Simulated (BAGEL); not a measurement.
**One shape, several levels: doublet [C6H6]+**

We compute a comparison of 4 runs (UHF/STO-3G, ROHF/6-31G*, UHF/6-31G*, ROHF/cc-pVDZ) of doublet [C6H6]+. 

The calculation is run with BAGEL 1.2.2.

2 further runs of the same task are left out: 2 set aside as unsound or not needed.

### 1 Starting point

The species is [C6H6]+ (12 atoms), meant as a doublet with charge +1. As SMILES of the parent species, `C1=CC2C3C1C23`. Geometry: relaxed at PBE0-D4/def2-TZVP. This is one conformer, not always the lowest. That shape belongs to the parent species and isn't relaxed for this state.

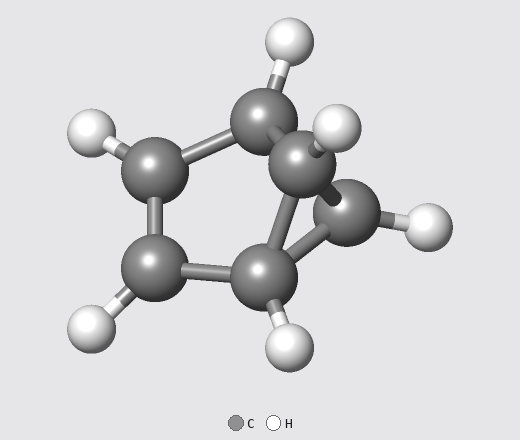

The structure, seen from a chosen angle (carbon grey, hydrogen white).

### 2 The energy at UHF/STO-3G (density fitting with cc-pvqz-jkfit) (run 1)

File job.json:

```json
{ "bagel" : [

{
  "title" : "molecule",
  "basis" : "sto-3g",
  "df_basis" : "cc-pvqz-jkfit",
  "angstrom" : "true",
  "geometry" : [
    { "atom" : "C", "xyz" : [      -0.524790,      -1.200480,      -0.595490 ] },
    { "atom" : "C", "xyz" : [      -0.082000,      -1.277450,       0.657690 ] },
    { "atom" : "C", "xyz" : [       0.395270,       0.103330,       1.000410 ] },
    { "atom" : "C", "xyz" : [       0.887780,       0.776570,      -0.265960 ] },
    { "atom" : "C", "xyz" : [      -0.314560,       0.226720,      -1.008650 ] },
    { "atom" : "C", "xyz" : [      -0.425830,       1.110400,       0.218640 ] },
    { "atom" : "H", "xyz" : [      -0.950080,      -1.977870,      -1.213180 ] },
    { "atom" : "H", "xyz" : [      -0.056260,      -2.133250,       1.316240 ] },
    { "atom" : "H", "xyz" : [       0.817850,       0.372370,       1.960410 ] },
    { "atom" : "H", "xyz" : [       1.761520,       1.350110,      -0.539440 ] },
    { "atom" : "H", "xyz" : [      -0.576140,       0.614680,      -1.985180 ] },
    { "atom" : "H", "xyz" : [      -0.932760,       2.034850,       0.454530 ] }
  ]
},

{ "title" : "uhf", "charge" : 1, "nopen" : 1 },

{ "title" : "print", "file" : "orbitals.molden", "orbitals" : "true" }

]}
```

Run with:

```console
$ BAGEL_NUM_THREADS=1 BAGEL job.json > job.out
```

The program printed:

```text
* using 1 threads per process

  ===============================================================
  ===============================================================

  *** Geometry ***

  { "atom" : "C", "xyz" : [     -0.991709,     -2.268578,     -1.125313 ] },
  { "atom" : "C", "xyz" : [     -0.154958,     -2.414031,      1.242854 ] },
  { "atom" : "C", "xyz" : [      0.746952,      0.195265,      1.890501 ] },
  { "atom" : "C", "xyz" : [      1.677661,      1.467505,     -0.502592 ] },
  { "atom" : "C", "xyz" : [     -0.594432,      0.428439,     -1.906072 ] },
  { "atom" : "C", "xyz" : [     -0.804702,      2.098352,      0.413170 ] },
  { "atom" : "H", "xyz" : [     -1.795391,     -3.737633,     -2.292578 ] },
  { "atom" : "H", "xyz" : [     -0.106316,     -4.031258,      2.487333 ] },
  { "atom" : "H", "xyz" : [      1.545513,      0.703677,      3.704638 ] },
  { "atom" : "H", "xyz" : [      3.328790,      2.551338,     -1.019394 ] },
  { "atom" : "H", "xyz" : [     -1.088747,      1.161577,     -3.751447 ] },
  { "atom" : "H", "xyz" : [     -1.762661,      3.845309,      0.858937 ] },

  Number of auxiliary basis functions:      942

  Since a DF basis is specified, we compute 2- and 3-index integrals:
    o Being stored without compression. Storage requirement is 0.010 GB

  Number of basis functions:       36
  Number of electrons      :       42

    * METHOD: MOLECULE                             1.01

  *** Open-shell HF ***

  === Nuclear Repulsion ===
   215.3544894859

      * DIIS with orbital gradients will be used.

  === UHF iteration (sto-3g) ===
      0       -227.47675922          0.02144389           0.13
      1       -227.54771533          0.00531434           0.13
      2       -227.55420620          0.00235092           0.13
      3       -227.55607698          0.00118885           0.14
      4       -227.55674187          0.00054891           0.14
      5       -227.55693748          0.00007232           0.14
      6       -227.55694256          0.00002360           0.14
      7       -227.55694346          0.00000717           0.14
      8       -227.55694359          0.00000159           0.14
      9       -227.55694361          0.00000060           0.14
     10       -227.55694361          0.00000035           0.14
     11       -227.55694361          0.00000022           0.14
     12       -227.55694362          0.00000011           0.13
     13       -227.55694362          0.00000002           0.13
     14       -227.55694362          0.00000001           0.14
    * SCF iteration converged.

    * S^2 (UHF) is 0.7616

    * Permanent dipole moment:
           (    0.200231,     0.818174,    -0.020497) a.u.

    * METHOD: UHF                                  2.19

    * METHOD: PRINT                                0.00

  ===============================================================
```

Wall time 3.6 s (1 thread of Arm Neoverse V1, shared host); peak memory 0.1 GiB.

### 3 The energy at ROHF/6-31G(d) (density fitting with cc-pvqz-jkfit, spherical functions) (run 2)

File hf.json:

```json
{ "bagel" : [

{
  "title" : "molecule",
  "basis" : "6-31gs.json",
  "df_basis" : "cc-pvqz-jkfit",
  "angstrom" : true,
  "geometry" : [
    { "atom" : "C", "xyz" : [      -0.524790,      -1.200480,      -0.595490 ] },
    { "atom" : "C", "xyz" : [      -0.082000,      -1.277450,       0.657690 ] },
    { "atom" : "C", "xyz" : [       0.395270,       0.103330,       1.000410 ] },
    { "atom" : "C", "xyz" : [       0.887780,       0.776570,      -0.265960 ] },
    { "atom" : "C", "xyz" : [      -0.314560,       0.226720,      -1.008650 ] },
    { "atom" : "C", "xyz" : [      -0.425830,       1.110400,       0.218640 ] },
    { "atom" : "H", "xyz" : [      -0.950080,      -1.977870,      -1.213180 ] },
    { "atom" : "H", "xyz" : [      -0.056260,      -2.133250,       1.316240 ] },
    { "atom" : "H", "xyz" : [       0.817850,       0.372370,       1.960410 ] },
    { "atom" : "H", "xyz" : [       1.761520,       1.350110,      -0.539440 ] },
    { "atom" : "H", "xyz" : [      -0.576140,       0.614680,      -1.985180 ] },
    { "atom" : "H", "xyz" : [      -0.932760,       2.034850,       0.454530 ] }
  ]
},

{
  "title" : "rohf",
  "charge" : 1,
  "nopen" : 1
},

{
  "title" : "print",
  "file" : "orbitals.molden",
  "orbitals" : true
}

]}
```

The basis set 6-31G* is read from a file made from the Basis Set Exchange's data (not shown).

Run with:

```console
$ BAGEL_NUM_THREADS=1 BAGEL hf.json > hf.out
```

The program printed:

```text
* using 1 threads per process

  ===============================================================
  ===============================================================

  *** Geometry ***

  { "atom" : "C", "xyz" : [     -0.991709,     -2.268578,     -1.125313 ] },
  { "atom" : "C", "xyz" : [     -0.154958,     -2.414031,      1.242854 ] },
  { "atom" : "C", "xyz" : [      0.746952,      0.195265,      1.890501 ] },
  { "atom" : "C", "xyz" : [      1.677661,      1.467505,     -0.502592 ] },
  { "atom" : "C", "xyz" : [     -0.594432,      0.428439,     -1.906072 ] },
  { "atom" : "C", "xyz" : [     -0.804702,      2.098352,      0.413170 ] },
  { "atom" : "H", "xyz" : [     -1.795391,     -3.737633,     -2.292578 ] },
  { "atom" : "H", "xyz" : [     -0.106316,     -4.031258,      2.487333 ] },
  { "atom" : "H", "xyz" : [      1.545513,      0.703677,      3.704638 ] },
  { "atom" : "H", "xyz" : [      3.328790,      2.551338,     -1.019394 ] },
  { "atom" : "H", "xyz" : [     -1.088747,      1.161577,     -3.751447 ] },
  { "atom" : "H", "xyz" : [     -1.762661,      3.845309,      0.858937 ] },

  Number of auxiliary basis functions:      942

  Since a DF basis is specified, we compute 2- and 3-index integrals:
    o Being stored without compression. Storage requirement is 0.069 GB

  Number of basis functions:       96
  Number of electrons      :       42

    * METHOD: MOLECULE                             1.23

  *** Open-shell HF ***

  === Nuclear Repulsion ===
   215.3544894859

      * DIIS with orbital gradients will be used.

  === ROHF iteration (6-31gs.json) ===
      0       -230.18220903          0.02297247           0.41
      1       -230.28726255          0.00662913           0.43
      2       -230.29896265          0.00309430           0.42
      3       -230.30187091          0.00142734           0.41
      4       -230.30332465          0.00070152           0.39
      5       -230.30386098          0.00024954           0.38
      6       -230.30395665          0.00003873           0.39
      7       -230.30398113          0.00001329           0.41
      8       -230.30398166          0.00000431           0.41
      9       -230.30398198          0.00000116           0.41
     10       -230.30398204          0.00000040           0.42
     11       -230.30398208          0.00000017           0.42
     12       -230.30398207          0.00000006           0.42
     13       -230.30398208          0.00000003           0.39
     14       -230.30398208          0.00000001           0.41
     15       -230.30398208          0.00000000           0.39
    * SCF iteration converged.

    * S^2 (ROHF) is 0.7500

    * Permanent dipole moment:
           (    0.169884,     0.694384,    -0.017377) a.u.

    * METHOD: ROHF                                 6.94

    * METHOD: PRINT                                0.02

  ===============================================================
```

Wall time 8.4 s (1 thread of Arm Neoverse V1, shared host); peak memory 0.23 GiB.

### 4 The energy at UHF/6-31G(d) (density fitting with cc-pvqz-jkfit, spherical functions) (run 3)

File calc.json:

```json
{ "bagel" : [

{
  "title" : "molecule",
  "basis" : "6-31gs.json",
  "df_basis" : "cc-pvqz-jkfit",
  "angstrom" : true,
  "geometry" : [
    { "atom" : "C", "xyz" : [      -0.524790,      -1.200480,      -0.595490 ] },
    { "atom" : "C", "xyz" : [      -0.082000,      -1.277450,       0.657690 ] },
    { "atom" : "C", "xyz" : [       0.395270,       0.103330,       1.000410 ] },
    { "atom" : "C", "xyz" : [       0.887780,       0.776570,      -0.265960 ] },
    { "atom" : "C", "xyz" : [      -0.314560,       0.226720,      -1.008650 ] },
    { "atom" : "C", "xyz" : [      -0.425830,       1.110400,       0.218640 ] },
    { "atom" : "H", "xyz" : [      -0.950080,      -1.977870,      -1.213180 ] },
    { "atom" : "H", "xyz" : [      -0.056260,      -2.133250,       1.316240 ] },
    { "atom" : "H", "xyz" : [       0.817850,       0.372370,       1.960410 ] },
    { "atom" : "H", "xyz" : [       1.761520,       1.350110,      -0.539440 ] },
    { "atom" : "H", "xyz" : [      -0.576140,       0.614680,      -1.985180 ] },
    { "atom" : "H", "xyz" : [      -0.932760,       2.034850,       0.454530 ] }
  ]
},

{ "title" : "uhf", "charge" : 1, "nopen" : 1 },

{ "title" : "print", "file" : "orbitals.molden", "orbitals" : true }

]}
```

The basis set 6-31G* is read from a file made from the Basis Set Exchange's data (not shown).

Run with:

```console
$ BAGEL_NUM_THREADS=1 BAGEL calc.json > calc.out
```

The program printed:

```text
* using 1 threads per process

  ===============================================================
  ===============================================================

  *** Geometry ***

  { "atom" : "C", "xyz" : [     -0.991709,     -2.268578,     -1.125313 ] },
  { "atom" : "C", "xyz" : [     -0.154958,     -2.414031,      1.242854 ] },
  { "atom" : "C", "xyz" : [      0.746952,      0.195265,      1.890501 ] },
  { "atom" : "C", "xyz" : [      1.677661,      1.467505,     -0.502592 ] },
  { "atom" : "C", "xyz" : [     -0.594432,      0.428439,     -1.906072 ] },
  { "atom" : "C", "xyz" : [     -0.804702,      2.098352,      0.413170 ] },
  { "atom" : "H", "xyz" : [     -1.795391,     -3.737633,     -2.292578 ] },
  { "atom" : "H", "xyz" : [     -0.106316,     -4.031258,      2.487333 ] },
  { "atom" : "H", "xyz" : [      1.545513,      0.703677,      3.704638 ] },
  { "atom" : "H", "xyz" : [      3.328790,      2.551338,     -1.019394 ] },
  { "atom" : "H", "xyz" : [     -1.088747,      1.161577,     -3.751447 ] },
  { "atom" : "H", "xyz" : [     -1.762661,      3.845309,      0.858937 ] },

  Number of auxiliary basis functions:      942

  Since a DF basis is specified, we compute 2- and 3-index integrals:
    o Being stored without compression. Storage requirement is 0.069 GB

  Number of basis functions:       96
  Number of electrons      :       42

    * METHOD: MOLECULE                             1.19

  *** Open-shell HF ***

  === Nuclear Repulsion ===
   215.3544894859

      * DIIS with orbital gradients will be used.

  === UHF iteration (6-31gs.json) ===
      0       -230.18220903          0.02297247           0.42
      1       -230.29063769          0.00660413           0.42
      2       -230.30242768          0.00303300           0.41
      3       -230.30515006          0.00136947           0.42
      4       -230.30658437          0.00067034           0.43
      5       -230.30718470          0.00025191           0.42
      6       -230.30724141          0.00005130           0.42
      7       -230.30724691          0.00002082           0.39
      8       -230.30724851          0.00000829           0.39
      9       -230.30724895          0.00000313           0.42
     10       -230.30724912          0.00000119           0.40
     11       -230.30724917          0.00000080           0.43
     12       -230.30724918          0.00000050           0.43
     13       -230.30724920          0.00000022           0.44
     14       -230.30724920          0.00000008           0.45
     15       -230.30724920          0.00000003           0.43
     16       -230.30724920          0.00000001           0.40
    * SCF iteration converged.

    * S^2 (UHF) is 0.7599

    * Permanent dipole moment:
           (    0.167731,     0.685592,    -0.017156) a.u.

    * METHOD: UHF                                  7.53

    * METHOD: PRINT                                0.03

  ===============================================================
```

Run time: 9 s. Hardware: 1 thread of Arm Neoverse V1, shared host; peak memory 0.23 GiB.

### 5 The energy at ROHF/cc-pVDZ (density fitting with cc-pvqz-jkfit) (run 4)

File job.json:

```json
{ "bagel": [

{
  "title": "molecule",
  "basis": "cc-pvdz.json",
  "df_basis": "cc-pvqz-jkfit",
  "angstrom": true,
  "geometry": [
    { "atom": "C", "xyz": [   -0.524790,   -1.200480,   -0.595490 ] },
    { "atom": "C", "xyz": [   -0.082000,   -1.277450,    0.657690 ] },
    { "atom": "C", "xyz": [    0.395270,    0.103330,    1.000410 ] },
    { "atom": "C", "xyz": [    0.887780,    0.776570,   -0.265960 ] },
    { "atom": "C", "xyz": [   -0.314560,    0.226720,   -1.008650 ] },
    { "atom": "C", "xyz": [   -0.425830,    1.110400,    0.218640 ] },
    { "atom": "H", "xyz": [   -0.950080,   -1.977870,   -1.213180 ] },
    { "atom": "H", "xyz": [   -0.056260,   -2.133250,    1.316240 ] },
    { "atom": "H", "xyz": [    0.817850,    0.372370,    1.960410 ] },
    { "atom": "H", "xyz": [    1.761520,    1.350110,   -0.539440 ] },
    { "atom": "H", "xyz": [   -0.576140,    0.614680,   -1.985180 ] },
    { "atom": "H", "xyz": [   -0.932760,    2.034850,    0.454530 ] }
  ]
},
{
  "title": "rohf",
  "charge": 1,
  "nopen": 1
},
{
  "title": "print",
  "file": "orbitals.molden",
  "orbitals": true
}

]}
```

The basis set cc-pVDZ is read from a file made from the Basis Set Exchange's data (not shown).

Run with:

```console
$ BAGEL_NUM_THREADS=1 BAGEL job.json > job.out
```

The program printed:

```text
* using 1 threads per process

  ===============================================================
  ===============================================================

  *** Geometry ***

  { "atom" : "C", "xyz" : [     -0.991709,     -2.268578,     -1.125313 ] },
  { "atom" : "C", "xyz" : [     -0.154958,     -2.414031,      1.242854 ] },
  { "atom" : "C", "xyz" : [      0.746952,      0.195265,      1.890501 ] },
  { "atom" : "C", "xyz" : [      1.677661,      1.467505,     -0.502592 ] },
  { "atom" : "C", "xyz" : [     -0.594432,      0.428439,     -1.906072 ] },
  { "atom" : "C", "xyz" : [     -0.804702,      2.098352,      0.413170 ] },
  { "atom" : "H", "xyz" : [     -1.795391,     -3.737633,     -2.292578 ] },
  { "atom" : "H", "xyz" : [     -0.106316,     -4.031258,      2.487333 ] },
  { "atom" : "H", "xyz" : [      1.545513,      0.703677,      3.704638 ] },
  { "atom" : "H", "xyz" : [      3.328790,      2.551338,     -1.019394 ] },
  { "atom" : "H", "xyz" : [     -1.088747,      1.161577,     -3.751447 ] },
  { "atom" : "H", "xyz" : [     -1.762661,      3.845309,      0.858937 ] },

  Number of auxiliary basis functions:      942

  Since a DF basis is specified, we compute 2- and 3-index integrals:
    o Being stored without compression. Storage requirement is 0.098 GB

  Number of basis functions:      114
  Number of electrons      :       42

    * METHOD: MOLECULE                             1.29

  *** Open-shell HF ***

  === Nuclear Repulsion ===
   215.3544894859

      * DIIS with orbital gradients will be used.

  === ROHF iteration (cc-pvdz.json) ===
      0       -230.17660805          0.01882797           0.51
      1       -230.29910093          0.00710638           0.49
      2       -230.31362179          0.00364347           0.48
      3       -230.31727067          0.00139129           0.48
      4       -230.31921292          0.00067572           0.51
      5       -230.31984150          0.00030534           0.54
      6       -230.31996713          0.00004457           0.51
      7       -230.32001133          0.00001600           0.51
      8       -230.32001277          0.00000548           0.52
      9       -230.32001326          0.00000141           0.49
     10       -230.32001337          0.00000042           0.47
     11       -230.32001346          0.00000018           0.48
     12       -230.32001345          0.00000008           0.51
     13       -230.32001347          0.00000004           0.51
     14       -230.32001347          0.00000001           0.50
     15       -230.32001347          0.00000000           0.52
    * SCF iteration converged.

    * S^2 (ROHF) is 0.7500

    * Permanent dipole moment:
           (    0.168593,     0.689080,    -0.017246) a.u.

    * METHOD: ROHF                                 8.51

    * METHOD: PRINT                                0.04

  ===============================================================
```

Wall time 10 s (1 thread of Arm Neoverse V1, shared host); peak memory 0.28 GiB.

### 6 All runs side by side

| run | level | energy (Eh) | ⟨S²⟩ | wall time |
| --- | --- | --- | --- | --- |
| 1 | UHF/STO-3G (density fitting with cc-pvqz-jkfit) | -227.556944 | 0.762 | 3.6 s |
| 2 | ROHF/6-31G* (density fitting with cc-pvqz-jkfit, spherical functions) | -230.303982 | 0.750 | 8.4 s |
| 3 | UHF/6-31G* (density fitting with cc-pvqz-jkfit, spherical functions) | -230.307249 | 0.760 | 9 s |
| 4 | ROHF/cc-pVDZ (density fitting with cc-pvqz-jkfit) | -230.320013 | 0.750 | 10 s |

### 7 Results

| quantity | value |
| --- | --- |
| run 4: total energy | -230.32001 Eh |
| run 4: ⟨S²⟩ | 0.750 |

**Reading.** In run 1 the basis is minimal, so the values are rough. All runs together took 31 s, the longest 10 s.
